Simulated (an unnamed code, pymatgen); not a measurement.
**Indexing a powder pattern**

Radiation: neutrons of λ = 1.5402 Å. One phase. It contains Ge, Ni, Mn and Sc.

Calculated pattern (pymatgen): kinematic powder neutron diffraction, constant wavelength, bound coherent scattering lengths of natural elements, Lorentz factor 1/(sin² θ cos θ), nuclear scattering alone, no thermal factor. Listed are the 25 strongest lines between 10° and 70°.

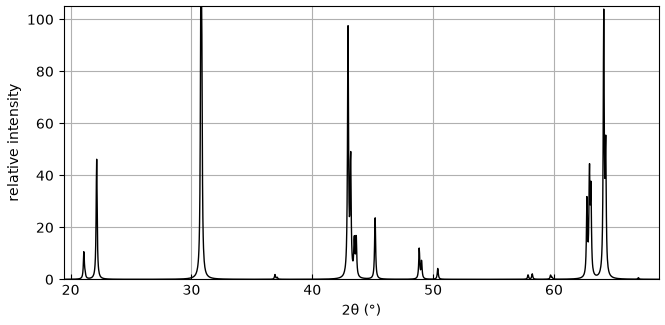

2θ in degrees (relative intensity): 21.098 (10), 21.200 (1.4), 22.155 (46), 30.781 (100), 30.852 (71), 36.914 (1.8), 37.097 (0.7), 42.957 (96), 43.172 (45), 43.473 (14), 43.632 (16), 45.197 (24), 48.850 (12), 49.045 (6.7), 50.384 (4.2), 57.857 (1.7), 58.202 (2.1), 59.721 (1.6), 59.849 (0.6), 62.729 (29), 62.935 (39), 63.058 (31), 64.117 (100), 64.280 (48), 66.987 (0.6)

**Task.** Index the lines, give the cell and say what the absences tell of the space group.

The lines index on orthorhombic axes, where 1/d² = h²/a² + k²/b² + l²/c². Least squares over the listed lines gives 1/a² = 0.042253, 1/b² = 0.014264 and 1/c² = 0.062248 Å⁻².

```
2θ (°)  1/d² obs  hkl  1/d² calc
21.098   0.05652  110    0.05652
21.200   0.05706  020    0.05706
22.155   0.06225  001    0.06225
30.781   0.11877  111    0.11876
30.852   0.11930  021    0.11930
36.914   0.16901  200    0.16901
37.097   0.17063  130    0.17063
42.957   0.22606  220    0.22607
43.172   0.22822  040    0.22822
43.473   0.23126  201    0.23126
43.632   0.23287  131    0.23288
45.197   0.24899  002    0.24899
48.850   0.28831  221    0.28831
49.045   0.29047  041    0.29047
```

(The table shows the first 14 lines; the rest index alike.) Cell: a = 4.8649 Å, b = 8.3730 Å, c = 4.0081 Å; volume 163.3 Å³. The axes may be named in another order, which changes the symbols below.

All indices obey h+k=2n, so the lattice is C-centred (C). The space group sets no further condition on zones or rows. Absences alone leave C222, Cmm2, C2mm, Cm2m and Cmmm; intensities must choose among them.

The lines alone don't give the cell's content. In the model, 2 formula units of ScMn2Ni2Ge fill the cell, 13.6 Å³ a site, density 7.01 g/cm³.

The pattern was computed from this structure, ScMn2Ni2Ge, Cmmm (no. 65):

```csv
site,atom,x,y,z
2c,Ge,1/2,0,1/2
4f,Ni,1/4,1/4,1/2
4i,Mn,1/2,0.8294,0
2a,Sc,0,0,0
```

The structure is made up (other elements in a known structure type) and was relaxed with DFT (PBEsol) in that symmetry; it need not be stable.

Measured cost of the runs behind these results (ScMn2Ni2Ge), all on 4 threads of Arm Neoverse V1, shared host:

| program | run | level | atoms | k-mesh | cutoff | wall time |
| --- | --- | --- | --- | --- | --- | --- |
| pymatgen | neutron powder pattern | – | – | – | – | 1.4 s |
| unnamed code | cell relaxation | PBEsol, spin-polarised | 6 | 6×6×7 | 420 eV | 1.8 min |

[Logs are printed without paths, hosts, clocks, repeated set-up lines and the standing remarks that a program may print on its own settings, such as how far it seeks lower states.]

[A formula made up here can match a known compound.]
